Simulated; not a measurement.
# The potential across La/Zr(0001)

A slab of La/Zr(0001) between vacuum on both sides (PBE, 6 × 6 k-points in the plane). The curve is the electrostatic potential energy of an electron, averaged over planes parallel to the surface; zero is the Fermi level.

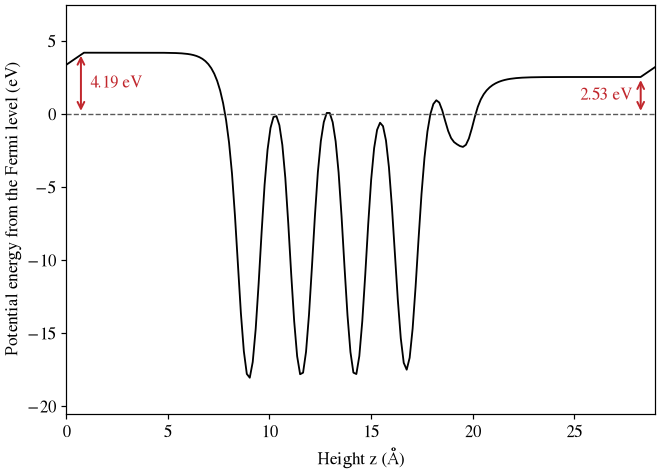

Away from the slab the potential is flat, and its height above the Fermi level is the work function: 2.53 eV on the upper face and 4.19 eV on the lower one. The difference of 1.66 eV is the step that the slab's dipole makes between its two sides. The kink at the cell's edge is the counter-step of the dipole correction. There is one La atom to 36.1 Å² of surface. La sits on the upper face alone, in fcc hollows; whether it would rather sit elsewhere isn't told here. The lower face is bare. Near the atoms the curve depends on how their cores are smoothed; only its flat parts count here. With so few layers the work function can still change by about a tenth of an eV as the slab grows.

Unless a measurement is named, the values are calculated.

Run time: 5.6 min on 4 threads of Arm Neoverse V1, shared host (relaxation of atoms and DOS, PBE, LaZr16, 17 atoms, k-mesh 6×6×1, cutoff 420 eV).
